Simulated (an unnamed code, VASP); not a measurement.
# Cross-check of SrAl8 (Sr/Al(100)) between VASP and the unnamed code

Wanted: the spread between two codes on one cell, functional and k mesh. The structure shown is the end of the unnamed-code relaxation below.

Method: plane waves, with VASP 6.6.1 beside it; single point at r2SCAN, in the unnamed code.

### Step 1. The structure

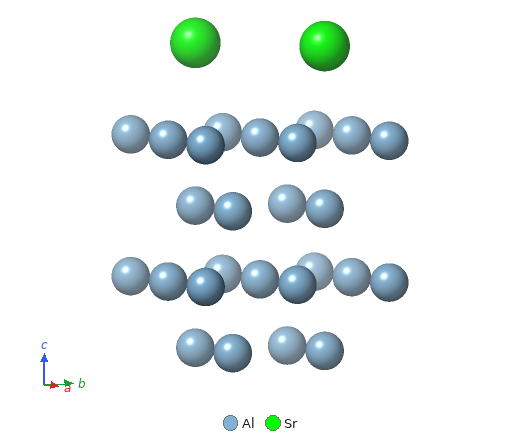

The cell as given, from the side, with the c axis up (aluminium light blue, strontium green). Some periodic images of atoms are drawn too.

The cell holds 18 atoms: 16 Al and 2 Sr. Cell: a = 5.728 Å, b = 5.728 Å, c = 26.744 Å, α = 90.0°, β = 90.0°, γ = 90.0°. Vacuum lies along c.

### Step 2. The unnamed code: relaxation, r2SCAN

The unnamed code runs on its default PAW (the set named soft_2) files.

This run makes the geometry at which the two programs are then compared.

Contents of input.yaml:

```yaml
crystal:
  lattice:
    - [5.7275649276, 0.0, 0.0]
    - [0.0, 5.7275649276, 0.0]
    - [0.0, 0.0, 26.7442541954]
  atoms:
    - { symbol: Al, position: [0.25, 0.25, 0.3365208816] }
    - { symbol: Al, position: [0.0, 0.0, 0.41223808] }
    - { symbol: Al, position: [0.25, 0.25, 0.4896053322] }
    - { symbol: Al, position: [0.0, 0.0, 0.565199976] }
    - { symbol: Al, position: [0.25, 0.75, 0.3365208816] }
    - { symbol: Al, position: [0.0, 0.5, 0.41223808] }
    - { symbol: Al, position: [0.25, 0.75, 0.4896053322] }
    - { symbol: Al, position: [0.0, 0.5, 0.565199976] }
    - { symbol: Al, position: [0.75, 0.25, 0.3365208816] }
    - { symbol: Al, position: [0.5, 0.0, 0.41223808] }
    - { symbol: Al, position: [0.75, 0.25, 0.4896053322] }
    - { symbol: Al, position: [0.5, 0.0, 0.565199976] }
    - { symbol: Al, position: [0.75, 0.75, 0.3365208816] }
    - { symbol: Al, position: [0.5, 0.5, 0.41223808] }
    - { symbol: Al, position: [0.75, 0.75, 0.4896053322] }
    - { symbol: Al, position: [0.5, 0.5, 0.565199976] }
    - { symbol: Sr, position: [0.25, 0.25, 0.6634791184] }
    - { symbol: Sr, position: [0.75, 0.75, 0.6634791184] }
kpoints:
  mp_grid: { grid: [5, 5, 1] }
hamiltonian:
  xc: r2scan
scf:
  occupations: { method: fermi_dirac, width: 0.1 }
  convergence: { dr2_threshold: 1.0e-08 }
efield:
  axis: 3
  dipole_correction: true
  ramp_position: 0.97
  ramp_width: 0.06
relax:
  f_tol: 0.02
  max_steps: 60
  constraints: [{ sites: [0, 1, 4, 5, 8, 9, 12, 13] }]
output:
  bader: true
  dos: { projected: true, e_range: [-8, 4] }
  write_potential: true
  write_density: true
  volumetric_format: npy
```

On the command line:

```sh
> dft run input.yaml --threads 4 --pin off --max-ram 12288MiB --backend cpu --events-out ev --progress --plain --runs-dir out
```

Numbers of over 12 decimals in the logs are rounded to 6 here.

The log of the run:

```text
Engine: dft, aarch64-unknown-linux-gnu
Pseudopotentials: kind: paw
Pseudopotential: Al, paw, valence charge 3, recommended cutoff 500 eV (meta_gga), Al.paw
Pseudopotential: Sr, paw, valence charge 10, recommended cutoff 500 eV (meta_gga), Sr.paw
Functional definition: r2SCAN
  parameter k0 = 0.174
  parameter k1 = 0.065
  parameter a1 = 4.9479
  exchange = r2scan_x(k0 = k0, k1 = k1, a1 = a1)
  correlation = r2scan_c
Crystal: 18 atoms, lattice volume = 877.345 Å³
Basis set: ecut = 500 eV, 22285 PW (Γ), exchange–correlation on 180×180×800 points (64 copies of the dense FFT grid, shifted against one another)
Bands: 52, of which v1, the nominal top of the filled ones, is band 34 counted from 1 (33 counted from 0)
Symmetry: 16 space group operations
Space group: P4mm (ITA 99), of the structure as read, at distance tolerance 9.6e-5 Å
k-points: 6 of 25
Non-local potential: Al, projectors of the file, l = 0: 2, l = 1: 2, l = 2: 1
Non-local potential: Sr, projectors of the file, l = 0: 3, l = 1: 2, l = 2: 2
PAW form: soft (Blöchl's): semilocal exchange-correlation on the pseudo side does not see the compensation charge
PAW frozen core: Al, regenerated for the run's functional (the file was generated under x = pbe(κ = 0.804, μ = 0.219515), c = pbe(β = 0.066725))
PAW frozen core: Sr, regenerated for the run's functional (the file was generated under x = pbe(κ = 0.804, μ = 0.219515), c = pbe(β = 0.066725))
PAW one-centre angular grid: Al, 302 points (default); XC on 160 Gauss nodes
PAW one-centre angular grid: Sr, 302 points (default); XC on 160 Gauss nodes
Initial density: superposition of atomic densities (neutral atoms: chi_scale 0, normalization atom), corrected by the library's trained network
Initial wavefunctions: pseudopotential atomic-orbital guess
Functional: x = r2scan, c = r2scan; τ floored in thin density (d = 2e-4 eV/Å³)
SCF iter   1: F=—  HF=-15753.413446 eV  |F-HF|=—  |Δ(HF+E_count)|=         —  Δρ=2.54e-3  dr2=8.31e-1  dr2_τ=6.23e-2  ethr=1.77e-3  p=0.263 e·Å  D=5.42e-2 V/Å  ΔV_dip=-1.45 eV  dr2_dipole=2.98e-1  V_vac-E_F(+/−)=2.61/4.06 eV  ⟨swp⟩=21.7  Hψ=2984  notcnv=0
efield: sawtooth ramp at fractional position 0.9700 (set: `efield.ramp_position`, or a place that a band, a saddle search or an elastic batch's reference lends), width 0.0600; the density the first Hamiltonian is built on has a dipole p = 0.263 e·Å; the dipole correction subtracts the counter field D = 5.42e-2 V/Å, which shifts the + side's vacuum level by -1.45 eV against the − side's; the planar-averaged density in the ramp window peaks in size at 8.8e-6 e/Å³
preconditioner: auto → LDOS  [metal: Δε(μ)=0.013 eV  Ē_g=5.905 eV  σ=0.100 eV  W_gap=0.03  n_scr=86 (ndim 8)  ℏωp=9.0 eV  f_vac=0.482  D(μ)=7.39/eV (n_scr^D=30)  β→1.0]
SCF iter   2: F=—  HF=-15753.579656 eV  |F-HF|=—  |Δ(HF+E_count)|=   1.66e-1  Δρ=7.95e-4  dr2=1.77e-2  dr2_τ=7.09e-4  ethr=1.22e-3  p=0.271 e·Å  D=5.58e-2 V/Å  ΔV_dip=-1.49 eV  dr2_dipole=9.01e-3  V_vac-E_F(+/−)=2.91/4.40 eV  ⟨swp⟩=3.5  Hψ=465  notcnv=0  defer=1
SCF iter   3: F=—  HF=-15753.584501 eV  |F-HF|=—  |Δ(HF+E_count)|=   4.85e-3  Δρ=2.91e-4  dr2=4.30e-3  dr2_τ=4.37e-5  ethr=2.60e-5  p=0.246 e·Å  D=5.08e-2 V/Å  ΔV_dip=-1.36 eV  dr2_dipole=3.74e-4  V_vac-E_F(+/−)=3.03/4.38 eV  ⟨swp⟩=2.7  Hψ=602  notcnv=0  defer=1
SCF iter   4: F=—  HF=-15753.584688 eV  |F-HF|=—  |Δ(HF+E_count)|=   1.86e-4  Δρ=1.41e-4  dr2=4.41e-4  dr2_τ=1.93e-5  ethr=6.32e-6  p=0.240 e·Å  D=4.94e-2 V/Å  ΔV_dip=-1.32 eV  dr2_dipole=1.73e-5  V_vac-E_F(+/−)=3.08/4.40 eV  ⟨swp⟩=2.0  Hψ=510  notcnv=0  defer=1
SCF iter   5: F=—  HF=-15753.584671 eV  |F-HF|=—  |Δ(HF+E_count)|=   1.69e-5  Δρ=3.98e-5  dr2=3.13e-5  dr2_τ=2.12e-6  ethr=6.49e-7  p=0.238 e·Å  D=4.92e-2 V/Å  ΔV_dip=-1.32 eV  dr2_dipole=6.33e-7  V_vac-E_F(+/−)=3.08/4.40 eV  ⟨swp⟩=2.0  Hψ=521  notcnv=0  defer=1
SCF iter   6: F=—  HF=-15753.584681 eV  |F-HF|=—  |Δ(HF+E_count)|=   9.95e-6  Δρ=1.12e-5  dr2=4.02e-6  dr2_τ=1.38e-7  ethr=4.61e-8  p=0.238 e·Å  D=4.90e-2 V/Å  ΔV_dip=-1.31 eV  dr2_dipole=9.36e-7  V_vac-E_F(+/−)=3.08/4.39 eV  ⟨swp⟩=2.3  Hψ=539  notcnv=0  defer=1
SCF iter   7: F=—  HF=-15753.584525 eV  |F-HF|=—  |Δ(HF+E_count)|=   1.56e-4  Δρ=3.19e-6  dr2=1.95e-7  dr2_τ=4.84e-9  ethr=5.91e-9  p=0.238 e·Å  D=4.90e-2 V/Å  ΔV_dip=-1.31 eV  dr2_dipole=5.15e-9  V_vac-E_F(+/−)=3.08/4.40 eV  ⟨swp⟩=2.8  Hψ=544  notcnv=0  defer=1
SCF iter   8: F=—  HF=-15753.584525 eV  |F-HF|=—  |Δ(HF+E_count)|=   2.75e-7  Δρ=9.56e-7  dr2=2.52e-8  dr2_τ=1.11e-10  ethr=2.87e-10  p=0.238 e·Å  D=4.90e-2 V/Å  ΔV_dip=-1.31 eV  dr2_dipole=8.30e-9  V_vac-E_F(+/−)=3.08/4.40 eV  ⟨swp⟩=3.0  Hψ=579  notcnv=0  defer=1
[...]
SCF 4 converged in 2 iterations: F = -15753.599478 eV  dr2 = 4.16e-10
NSCF: frozen V_eff on 6 k-points
the band table was solved once a step of the walk had ended and its energy, with any forces and stress, was formed, with the checks that follow a solve (1668 applications of the Hamiltonian). They found nothing against the state; the energy, forces and stress were not computed again (output.eigenvalues in the input reference)
WARN: The output density's exchange-correlation potential varies sharply where the density is thin. Do not read a vacuum level from v_tot or v_xc, or from such a field of the output density. On a cell that repeats whose density bears no net charge and no dipole along the vacuum's axis use v_es (v_loc + v_h of the components); under efield.dipole_correction with no amplitude use v_es + v_field, which holds any externa [...]
SCF converged after 2 iterations
Free energy (F): -15753.599478 eV
Harris-Foulkes:  -15753.599478 eV  (|F-HF|=2.18e-11)
Internal energy: -15753.341619 eV  (E = F + TS)
E sigma→0 (E₀):  -15753.470549 eV
Entropy (-TS):   -0.257860 eV (-14.326 meV/atom)
Fermi energy:    0.914295 eV
Dipole field:    D = 0.049458 V/Å  (p = 0.239799 e·Å, saw-weighted, corrected)
Work function:   Φ+ = 3.0680 eV   Φ− = 4.3908 eV
Levels:          The Fermi level and band energies are counted from a zero that moves with the ramp; work functions are not
--- Per-component energies (eV) ---
  E_band       = -534.611718
  E_kinetic    = 834.926547
  E_local      = -20054.631108  (includes V_loc(G=0)·N_el)
  E_nonlocal   = 559.098653
  E_hartree    = 9528.954207
  E_xc         = -898.907159
  E_vxc        = -831.922670  (∫ρ·V_xc dr)
  E_paw        = -12999.879639  (= ΣΔE_a)
  E_vpaw       = -136.666476  (= ΣTr[D̂ρ^β])
  E_aug_tail   = -0.000013  (compensation charges beyond the density's cutoff)
  E_vtau       = 37.956795  (kinetic-family band-sum trace: ∫τ·v_τ [+ j·A + Jᵃ·Aᵃ] dr)
  E_efield     = 0.005930  (sawtooth field / dipole correction)
  E_vefield    = -1.281562  (∫n·V_field dr)
  E_ewald      = 7278.344765
  E_core_change = -1.253802  (= ΣΔE_core)
  E_smearing   = -0.257860  (= −TS)
  E_closure    = 0.000000  (closes the sum)
  Σ components = -15753.599478   (vs F -15753.599478, Δ=0.00e0)
--- Forces (eV/Å), atoms counted from 1 ---
  atom   1  Al    -0.00000000    -0.00000000     0.02399345
  atom   2  Al    -0.00000000    -0.00000000    -0.01490059
  atom   3  Al     0.00000000     0.00000000    -0.00317658
  atom   4  Al    -0.00000000    -0.00000000     0.00131542
  atom   5  Al     0.00000000     0.00000000    -0.00074549
  atom   6  Al    -0.00000000     0.00000000    -0.01490059
  atom   7  Al    -0.00000000     0.00000000     0.00570461
  atom   8  Al    -0.00000000     0.00000000     0.00131542
  atom   9  Al     0.00000000     0.00000000    -0.00074549
  atom  10  Al    -0.00000000     0.00000000    -0.01490059
  atom  11  Al    -0.00000000     0.00000000     0.00570461
  atom  12  Al    -0.00000000     0.00000000     0.00131542
  atom  13  Al    -0.00000000     0.00000000     0.02399345
  atom  14  Al    -0.00000000    -0.00000000    -0.01490059
  atom  15  Al     0.00000000     0.00000000    -0.00317658
  atom  16  Al    -0.00000000    -0.00000000     0.00131542
  atom  17  Sr    -0.00000000     0.00000000     0.00139745
  atom  18  Sr    -0.00000000     0.00000000     0.00139745
  max |Σ_I F_I| component: 6.20e-6 eV/Å
--- Band table (eV; the first three rows and the last of 6) ---
  k-point 0: bands = [... 30 lower, -0.2276, -0.1926, 0.2959, 0.2959, 0.4786, 0.6667, 1.1085, 1.1592, ... 14 higher]
  k-point 1: bands = [... 30 lower, -0.0505, 0.4554, 0.5111, 0.6902, 0.7155, 1.0323, 1.1677, 1.1950, ... 14 higher]
  k-point 2: bands = [... 30 lower, -0.2239, 0.1381, 0.4121, 0.9149, 1.1519, 1.3187, 1.3743, 1.5613, ... 14 higher]
  k-point 5: bands = [... 30 lower, 0.7511, 0.7897, 0.8785, 0.9350, 1.2916, 1.4591, 1.5074, 1.5597, ... 14 higher]
--- Relaxed structure (3 steps of the walk, 3 accepted, 0 SCFs on fresh bases) ---
  F+E_penalty+E_count = -15753.59947846 eV   max|allowed force component| = 5.707e-3 eV/Å
  atoms:
    - { symbol: Al, position: [0.25, 0.25, 0.336521] }
    - { symbol: Al, position: [0.0, 0.0, 0.41223808] }
    - { symbol: Al, position: [0.25, 0.25, 0.490254] }
    - { symbol: Al, position: [0, 0, 0.565556] }
    - { symbol: Al, position: [0.25, 0.75, 0.336521] }
    - { symbol: Al, position: [0.0, 0.5, 0.41223808] }
    - { symbol: Al, position: [0.25, 0.75, 0.489952] }
    - { symbol: Al, position: [0, 0.5, 0.565556] }
    - { symbol: Al, position: [0.75, 0.25, 0.336521] }
    - { symbol: Al, position: [0.5, 0.0, 0.41223808] }
    - { symbol: Al, position: [0.75, 0.25, 0.489952] }
    - { symbol: Al, position: [0.5, 0, 0.565556] }
    - { symbol: Al, position: [0.75, 0.75, 0.336521] }
    - { symbol: Al, position: [0.5, 0.5, 0.41223808] }
    - { symbol: Al, position: [0.75, 0.75, 0.490254] }
    - { symbol: Al, position: [0.5, 0.5, 0.565556] }
    - { symbol: Sr, position: [0.25, 0.25, 0.666241] }
    - { symbol: Sr, position: [0.75, 0.75, 0.666241] }
--- Bader charges: 18 sites ---
  site symbol  charge [e]  shift [e]
     0     Al      0.0010     0.0000
     1     Al      0.0059     0.0000
     2     Al     -0.0019     0.0000
     3     Al     -0.3185     0.0000
     4     Al     -0.0065     0.0000
     5     Al      0.0059     0.0000
     6     Al     -0.0551     0.0000
     7     Al     -0.3185     0.0000
     8     Al     -0.0065     0.0000
     9     Al      0.0059     0.0000
    10     Al     -0.0551     0.0000
    11     Al     -0.3185     0.0000
    12     Al      0.0010     0.0000
    13     Al      0.0059     0.0000
    14     Al     -0.0019     0.0000
    15     Al     -0.3185     0.0000
    16     Sr      0.6875     0.0000
    17     Sr      0.6875     0.0000
  estimated error of the sums over rays = 2.5e-4 e
```

Wall time 1.9 min (4 threads of Arm Neoverse V1, shared host); peak memory 2.8 GiB.

(Continued in part 2 of 2.)

[Lines on the potential files, build, host, timing and source positions are cut from VASP's logs without a mark.]

[Logs are printed without paths, hosts, clocks, repeated set-up lines and the standing remarks that a program may print on its own settings, such as how far it seeks lower states.]

[Hosts, paths, dates, database ids (printed as entryN), source tags and the programs' standing remarks are cut or masked in the printed files.]
